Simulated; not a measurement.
# TlCl: infrared and Raman lines

TlCl, hexagonal, space group P6₃/mmc (No. 194), with a = 5.348 Å and c = 6.306 Å. The modes were computed with PBEsol by linear response (a plane-wave cutoff of 420 eV and 6 × 6 × 4 k-points), at the computed lattice constants. Each line is drawn with a width of 4 cm⁻¹, chosen for the plot; the lines are those of transverse modes, and the longitudinal ones of polar modes lie higher.

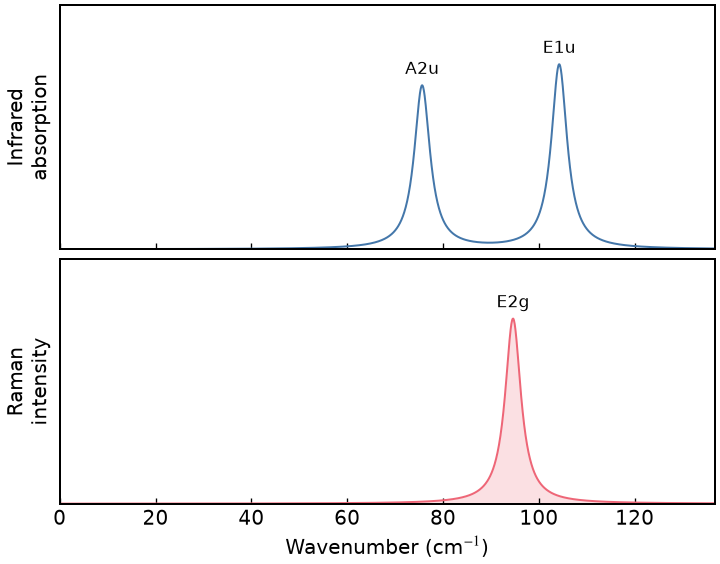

Of the 12 modes at the zone centre three are acoustic. The other 9 lie at six frequencies. The strongest infrared line is the E1u one at 104.2 cm⁻¹. Only the E2g mode at 94.6 cm⁻¹ shows in the Raman spectrum. No mode appears in both spectra, as must be in a crystal with inversion symmetry. The modes at 21, 33 and 58 cm⁻¹ have next to no strength in either spectrum.

| frequency (cm⁻¹) | modes | infrared (strongest = 100) | Raman (strongest = 100) |
| --- | --- | --- | --- |
| 20.6 | 2 | 0 | 0 |
| 32.9 | 1 | 0 | 0 |
| 58.5 | 1 | 0 | 0 |
| 75.6 | 1 | 89 | 0 |
| 94.6 | 2 | 0 | 100 |
| 104.2 | 2 | 100 | 0 |

The structure was drawn up for calculations; no measured crystal of this kind stands behind it. Its layers are held together partly by dispersion forces, which PBEsol leaves out, so spacings and soft modes between them are uncertain.

Measured cost: 3.7 min on 4 threads of Arm Neoverse V2, shared host (DFPT phonons and Raman tensors, PBEsol, TlCl, 4 atoms, k-mesh 6×6×4, cutoff 420 eV).
